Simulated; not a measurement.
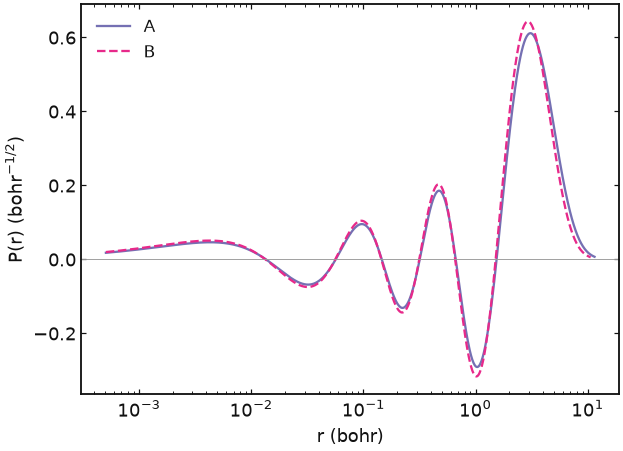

Two nuclei with the same 98 electrons, [Rn] 5f10 7s2 (5f5/2: 6, 5f7/2: 4), were computed: Es⁺; Z = 98.5 with 98 electrons. Theory: Dirac Kohn-Sham, LDA (Slater exchange, Perdew-Wang correlation), spin-unpolarised, spherical densities, finite nucleus (computed with the in-house radial solver).

The plot shows P(r) = r R(r) of the 7s orbital in both runs (large components where relativistic).

### Which curve belongs to which run?

A is Z = 98.5 with 98 electrons (⟨r⟩ = 3.57 bohr, eigenvalue −7.46 eV); B is Es⁺ (⟨r⟩ = 3.32 bohr, eigenvalue −11.2 eV). The larger nuclear charge pulls the orbital in.

Cost: of two timed runs behind this, the shorter took 0.21 s of wall time and the longer 0.23 s, on one thread (processor not recorded).
